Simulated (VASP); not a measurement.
Run report: C7H, workfunction calculation (part 1 of 3)

- system: C7H (slab, 32 atoms in the cell)
- method: Kohn-Sham DFT of a periodic cell, PBE, VASP PAW PBE potentials, recommended, no spin polarisation (VASP 6.6.1)

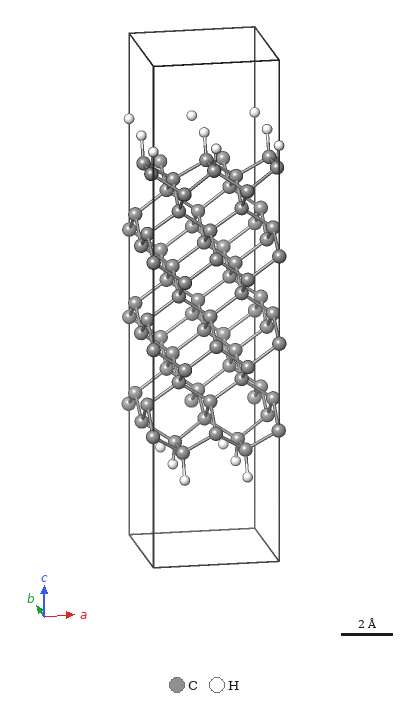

Figure 1. The input geometry (ball-and-stick view of the 2 × 1 repeat of the cell, with the vacuum cut short, seen slightly off an axis). Near neighbours in the crystal (not all of them lie inside the picture): C has 3 C at 1.54 to 1.62 Å and 1 H at 1.10 Å; C has 4 C at 1.52 to 1.57 Å; H has 1 C at 1.10 Å.

INCAR
```
PREC     = Accurate       # precision mode
ENCUT    = 420            # plane-wave cutoff, eV
EDIFF    = 1E-6           # SCF threshold, eV
ISMEAR   = 0              # smearing method
SIGMA    = 0.05           # smearing width, eV
LREAL    = F              # projectors in reciprocal space
LASPH    = T              # aspherical terms in the spheres
NELM     = 100            # most SCF steps
ALGO     = Fast           # electronic algorithm
ISIF     = 2              # what is computed and relaxed
LWAVE    = F              # write WAVECAR
LCHARG   = T              # write CHGCAR
GGA      = PE             # functional
LELF     = T              # ELF
LVHAR    = T            
LVACPOTAV= T
```

KPOINTS
```
regular mesh
0
Gamma
  8 4 1
```

POSCAR
```
HC7
1.0
    2.5222500000      0.0000000000      0.0000000000
    0.0000000000      5.0445000000      0.0000000000
    0.0000000000      0.0000000000     27.6025500000
C H
28 4
Direct
    0.0000000000      0.0894790000      0.7076362878
    0.0000000000      0.4105210000      0.7076362878
    0.5000000000      0.0179410000      0.6782598963
    0.5000000000      0.4820590000      0.6782598963
    0.5000000000      0.2500000000      0.6420096243
    0.5000000000      0.7500000000      0.6491029396
    0.0000000000      0.2500000000      0.6109395797
    0.0000000000      0.7500000000      0.6155015584
    0.0000000000      0.5061930000      0.5808012620
    0.0000000000      0.9938070000      0.5808012620
    0.5000000000      0.5061930000      0.4191996088
    0.5000000000      0.9938070000      0.4191996088
    0.5000000000      0.7500000000      0.3844984416
    0.5000000000      0.2500000000      0.3890604203
    0.0000000000      0.7500000000      0.3508970604
    0.0000000000      0.2500000000      0.3579903757
    0.0000000000      0.0179410000      0.3217401037
    0.0000000000      0.4820590000      0.3217401037
    0.5000000000      0.0894790000      0.2923637122
    0.5000000000      0.4105210000      0.2923637122
    0.0000000000      0.5061930000      0.4515064065
    0.0000000000      0.9938070000      0.4515064065
    0.0000000000      0.2500000000      0.4838132043
    0.0000000000      0.7500000000      0.4838132043
    0.5000000000      0.7500000000      0.5161200020
    0.5000000000      0.2500000000      0.5161200020
    0.5000000000      0.5061930000      0.5484267997
    0.5000000000      0.9938070000      0.5484267997
    0.0000000000      0.0041372000      0.7443654849
    0.0000000000      0.4958630000      0.7443654849
    0.5000000000      0.0041372000      0.2556345151
    0.5000000000      0.4958630000      0.2556345151
```

Hardware: 1 thread of Intel Xeon (Granite Rapids), 64 GiB of memory available, shared host.

Run as:
```bash
cat potpaw_PBE.64/C/POTCAR potpaw_PBE.64/H/POTCAR > POTCAR
mpirun -np 1 vasp_std > vasp.out
```

OSZICAR
```
N       E                     dE             d eps       ncg     rms          rms(c)
DAV:   1     0.666926441692E+03    0.66693E+03   -0.51435E+04  2322   0.118E+03
DAV:   2    -0.211691315731E+03   -0.87862E+03   -0.85110E+03  3018   0.302E+02
DAV:   3    -0.277643898298E+03   -0.65953E+02   -0.65492E+02  2665   0.852E+01
DAV:   4    -0.279602898175E+03   -0.19590E+01   -0.19529E+01  3188   0.153E+01
DAV:   5    -0.279659629952E+03   -0.56732E-01   -0.56688E-01  3084   0.248E+00    0.219E+01
RMM:   6    -0.271021224425E+03    0.86384E+01   -0.68880E+00  2472   0.818E+00    0.128E+01
RMM:   7    -0.268153640062E+03    0.28676E+01   -0.11629E+01  2714   0.108E+01    0.322E+00
RMM:   8    -0.268134438285E+03    0.19202E-01   -0.12370E+00  2758   0.373E+00    0.730E-01
RMM:   9    -0.268118992829E+03    0.15445E-01   -0.28581E-01  2865   0.163E+00    0.476E-01
RMM:  10    -0.268120777819E+03   -0.17850E-02   -0.68878E-02  2935   0.785E-01    0.216E-01
RMM:  11    -0.268120319363E+03    0.45846E-03   -0.14291E-02  2866   0.372E-01    0.880E-02
RMM:  12    -0.268122560219E+03   -0.22409E-02   -0.49839E-03  2970   0.220E-01    0.896E-02
RMM:  13    -0.268122867065E+03   -0.30685E-03   -0.17979E-03  2935   0.117E-01    0.357E-02
RMM:  14    -0.268123796431E+03   -0.92937E-03   -0.10683E-03  2941   0.811E-02    0.307E-02
RMM:  15    -0.268123805679E+03   -0.92478E-05   -0.15748E-04  3025   0.364E-02    0.200E-02
RMM:  16    -0.268124004913E+03   -0.19923E-03   -0.15066E-04  2803   0.319E-02    0.105E-02
RMM:  17    -0.268124003001E+03    0.19126E-05   -0.52396E-05  2736   0.162E-02    0.691E-03
RMM:  18    -0.268124347202E+03   -0.34420E-03   -0.57524E-05  2823   0.167E-02    0.720E-03
RMM:  19    -0.268124398709E+03   -0.51506E-04   -0.72351E-06  2293   0.669E-03    0.494E-03
RMM:  20    -0.268124552236E+03   -0.15353E-03   -0.45541E-05  2968   0.129E-02    0.665E-03
RMM:  21    -0.268124553955E+03   -0.17189E-05   -0.47168E-06  2277   0.581E-03    0.169E-03
RMM:  22    -0.268124566854E+03   -0.12899E-04   -0.17880E-06  1953   0.359E-03    0.291E-04
RMM:  23    -0.268124570726E+03   -0.38716E-05   -0.72229E-07  1885   0.236E-03    0.818E-04
RMM:  24    -0.268124572968E+03   -0.22424E-05   -0.32676E-07  1696   0.130E-03    0.254E-04
RMM:  25    -0.268124573670E+03   -0.70228E-06   -0.89559E-08  1175   0.856E-04
   1 F= -.26812457E+03 E0= -.26812457E+03  d E =-.320253E-15
```

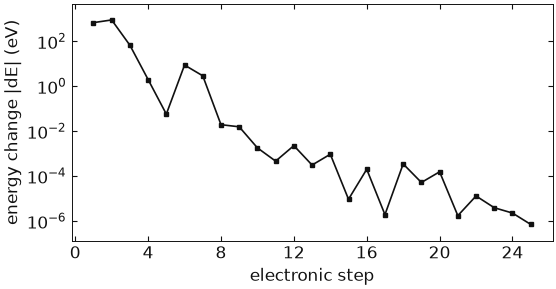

Figure 2. Convergence of the self-consistent field: energy change |dE| against the electronic step. It takes 25 electronic steps. The density is held fixed in the first few steps, and dE rises again when its update begins.

Parts of OUTCAR
```
PREC = Accurate
   ENCUT = 420
   EDIFF = 1E-6
   ISMEAR = 0
   LREAL = F
   LASPH = T
   NELM = 100
   ISIF = 2
   GGA = PE

 ion  position               nearest neighbor table
   1  0.000  0.089  0.708-  29 1.10   3 1.54   3 1.54   2 1.62
   2  0.000  0.411  0.708-  30 1.10   4 1.54   4 1.54   1 1.62
   3  0.500  0.018  0.678-   5 1.54   1 1.54   1 1.54   6 1.57
   4  0.500  0.482  0.678-   5 1.54   2 1.54   2 1.54   6 1.57
   5  0.500  0.250  0.642-   7 1.53   7 1.53   3 1.54   4 1.54
   6  0.500  0.750  0.649-   8 1.57   8 1.57   3 1.57   4 1.57
   7  0.000  0.250  0.611-   5 1.53   5 1.53  10 1.54   9 1.54
   8  0.000  0.750  0.616-   9 1.56  10 1.56   6 1.57   6 1.57
   9  0.000  0.506  0.581-   7 1.54  27 1.55  27 1.55   8 1.56
  10  0.000  0.994  0.581-   7 1.54  28 1.55  28 1.55   8 1.56
  11  0.500  0.506  0.419-  14 1.54  21 1.54  21 1.54  13 1.56
  12  0.500  0.994  0.419-  14 1.54  22 1.54  22 1.54  13 1.56
  13  0.500  0.750  0.384-  11 1.56  12 1.56  15 1.57  15 1.57
  14  0.500  0.250  0.389-  16 1.53  16 1.53  11 1.54  12 1.54
  15  0.000  0.750  0.351-  13 1.57  13 1.57  18 1.57  17 1.57
  16  0.000  0.250  0.358-  14 1.53  14 1.53  18 1.54  17 1.54
  17  0.000  0.018  0.322-  16 1.54  19 1.54  19 1.54  15 1.57
  18  0.000  0.482  0.322-  16 1.54  20 1.54  20 1.54  15 1.57
  19  0.500  0.089  0.292-  31 1.10  17 1.54  17 1.54  20 1.62
  20  0.500  0.411  0.292-  32 1.10  18 1.54  18 1.54  19 1.62
  21  0.000  0.506  0.452-  24 1.52  11 1.54  11 1.54  23 1.57
  22  0.000  0.994  0.452-  24 1.52  12 1.54  12 1.54  23 1.57
  23  0.000  0.250  0.484-  26 1.54  26 1.54  21 1.57  22 1.57
  24  0.000  0.750  0.484-  21 1.52  22 1.52  25 1.54  25 1.54
  25  0.500  0.750  0.516-  27 1.52  28 1.52  24 1.54  24 1.54
  26  0.500  0.250  0.516-  23 1.54  23 1.54  28 1.57  27 1.57
  27  0.500  0.506  0.548-  25 1.52   9 1.55   9 1.55  26 1.57
  28  0.500  0.994  0.548-  25 1.52  10 1.55  10 1.55  26 1.57
  29  0.000  0.004  0.744-   1 1.10
  30  0.000  0.496  0.744-   2 1.10
  31  0.500  0.004  0.256-  19 1.10
  32  0.500  0.496  0.256-  20 1.10

  LATTYP: Found a simple orthorhombic cell.
 ALAT       =     2.5222500000
 B/A-ratio  =     2.0000000000
 C/A-ratio  =    10.9436217663

  Lattice vectors:

 A1 = (   2.5222500000,   0.0000000000,   0.0000000000)
 A2 = (   0.0000000000,   5.0445000000,   0.0000000000)
 A3 = (   0.0000000000,   0.0000000000,  27.6025500000)

Analysis of symmetry for initial positions (statically):
=====================================================================
 Subroutine PRICEL returns:
 Original cell was already a primitive cell.

 Routine SETGRP: Setting up the symmetry group for a
 simple orthorhombic supercell.

 Subroutine GETGRP returns: Found  4 space group operations
 (whereof  2 operations were pure point group operations)
 out of a pool of  8 trial point group operations.

The static configuration has the point symmetry C_1h.
 The point group associated with its full space group is C_2v.

Analysis of symmetry for dynamics (positions and initial velocities):
=====================================================================
 Subroutine PRICEL returns:
 Original cell was already a primitive cell.

 Routine SETGRP: Setting up the symmetry group for a
 simple orthorhombic supercell.

 Subroutine GETGRP returns: Found  4 space group operations
 (whereof  2 operations were pure point group operations)
 out of a pool of  8 trial point group operations.

The dynamic configuration has the point symmetry C_1h.
 The point group associated with its full space group is C_2v.

 Subroutine INISYM returns: Found  4 space group operations
 (whereof  2 operations are pure point group operations),
 and found     1 'primitive' translations

----------------------------------------------------------------------------------------

                                     Primitive cell

  volume of cell :     351.2008

  direct lattice vectors                    reciprocal lattice vectors
     2.522250000  0.000000000  0.000000000     0.396471404  0.000000000  0.000000000
     0.000000000  5.044500000  0.000000000     0.000000000  0.198235702  0.000000000
     0.000000000  0.000000000 27.602550000     0.000000000  0.000000000  0.036228537

  length of vectors
     2.522250000  5.044500000 27.602550000     0.396471404  0.198235702  0.036228537

  position of ions in fractional coordinates (direct lattice)
     0.000000000  0.089479000  0.707636288
     0.000000000  0.410521000  0.707636288
     0.500000000  0.017941000  0.678259896
     0.500000000  0.482059000  0.678259896
     0.500000000  0.250000000  0.642009624
     0.500000000  0.750000000  0.649102940
     0.000000000  0.250000000  0.610939580
     0.000000000  0.750000000  0.615501558
     0.000000000  0.506193000  0.580801262
     0.000000000  0.993807000  0.580801262
     0.500000000  0.506193000  0.419199609
     0.500000000  0.993807000  0.419199609
     0.500000000  0.750000000  0.384498442
     0.500000000  0.250000000  0.389060420
     0.000000000  0.750000000  0.350897060
     0.000000000  0.250000000  0.357990376
     0.000000000  0.017941000  0.321740104
     0.000000000  0.482059000  0.321740104
     0.500000000  0.089479000  0.292363712
     0.500000000  0.410521000  0.292363712
     0.000000000  0.506193000  0.451506407
     0.000000000  0.993807000  0.451506407
     0.000000000  0.250000000  0.483813204
     0.000000000  0.750000000  0.483813204
     0.500000000  0.750000000  0.516120002
     0.500000000  0.250000000  0.516120002
     0.500000000  0.506193000  0.548426800
     0.500000000  0.993807000  0.548426800
     0.000000000  0.004137200  0.744365485
     0.000000000  0.495863000  0.744365485
     0.500000000  0.004137200  0.255634515
     0.500000000  0.495863000  0.255634515

  ion indices of the primitive-cell ions
   primitive index   ion index
                 1           1
                 2           2
                 3           3
                 4           4
                 5           5
                 6           6
                 7           7
                 8           8
                 9           9
                10          10
                11          11
                12          12
                13          13
                14          14
                15          15
                16          16
                17          17
                18          18
                19          19
                20          20
                21          21
                22          22
                23          23
                24          24
                25          25
                26          26
                27          27
                28          28
                29          29
                30          30
                31          31
                32          32

----------------------------------------------------------------------------------------

 KPOINTS: regular mesh

Automatic generation of k-mesh.
 Grid dimensions read from file:
 generate k-points for:    8    4    1

 Generating k-lattice:

  Cartesian coordinates                     Fractional coordinates (reciprocal lattice)
     0.049558926  0.000000000  0.000000000     0.125000000  0.000000000  0.000000000
     0.000000000  0.049558926  0.000000000     0.000000000  0.250000000  0.000000000
     0.000000000  0.000000000  0.036228537     0.000000000  0.000000000  1.000000000

  Length of vectors
     0.049558926  0.049558926  0.036228537

  Shift w.r.t. Gamma in fractional coordinates (k-lattice)
     0.000000000  0.000000000  0.000000000

 Subroutine IBZKPT returns following result:
 ===========================================

 Found     15 irreducible k-points:

 Following reciprocal coordinates:
            Coordinates               Weight
  0.000000  0.000000  0.000000      1.000000
  0.125000  0.000000  0.000000      2.000000
  0.250000  0.000000  0.000000      2.000000
  0.375000  0.000000  0.000000      2.000000
  0.500000  0.000000  0.000000      1.000000
  0.000000  0.250000  0.000000      2.000000
  0.125000  0.250000  0.000000      4.000000
  0.250000  0.250000  0.000000      4.000000
  0.375000  0.250000  0.000000      4.000000
  0.500000  0.250000  0.000000      2.000000
  0.000000  0.500000  0.000000      1.000000
  0.125000  0.500000  0.000000      2.000000
  0.250000  0.500000  0.000000      2.000000
  0.375000  0.500000  0.000000      2.000000
  0.500000  0.500000  0.000000      1.000000
```

The VASP run behind this took 8.6 min on one MPI rank of Intel Xeon 6975P-C (Granite Rapids). The machine was shared, so the time is rough.
